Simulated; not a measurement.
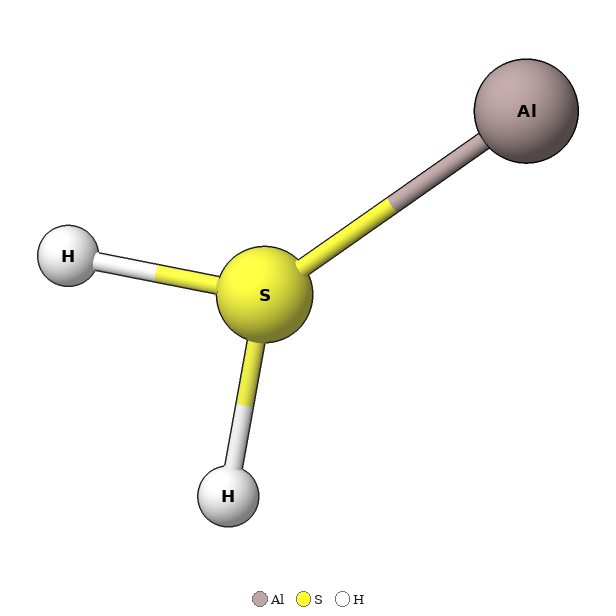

State: charge −1, singlet. Computed geometry: PBE0-D4/def2-TZVPD optimisation. No frequency run is at hand to confirm it as a minimum. Method: RHF-CCSD(T), frozen core/def2-TZVPPD.

Estimate the T1 diagnostic.

Answer. 0.033.

Cost: the CCSD(T)/def2-TZVPPD run behind this (4 atoms in its input) took 12 s of wall time on 2 threads of Arm Neoverse V2. The host was shared, and the program was a development build.
